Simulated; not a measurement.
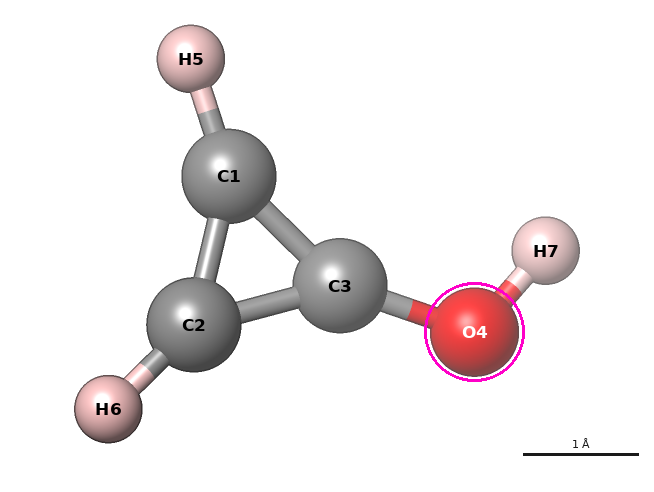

Orthographic view. Depth is shown by fading: the farther an atom, the more it takes the colour of the background. State: charge +1, singlet. The computed structure is the end point of a PBE0-D4/def2-TZVP optimisation. No frequency run is at hand to confirm it as a minimum.

Question: Name the neighbours of the circled atom.

Answer: The circled atom is O4; it is bonded to C3, H7.

Question: Which two atoms are farthest apart in space?

Answer: H6 and H7, 4.21 Å.

Question: What is the shortest path along bonds from the circled atom to H6?

Answer: O4–C3–C2–H6, 3 bonds; through space the two are 3.38 Å apart.

Cost: the PBE0-D4/def2-TZVP run behind this (7 atoms in its input) took 16 s (wall time) on 2 threads of Arm Neoverse V1. The host was shared with other jobs. The program was a development build.
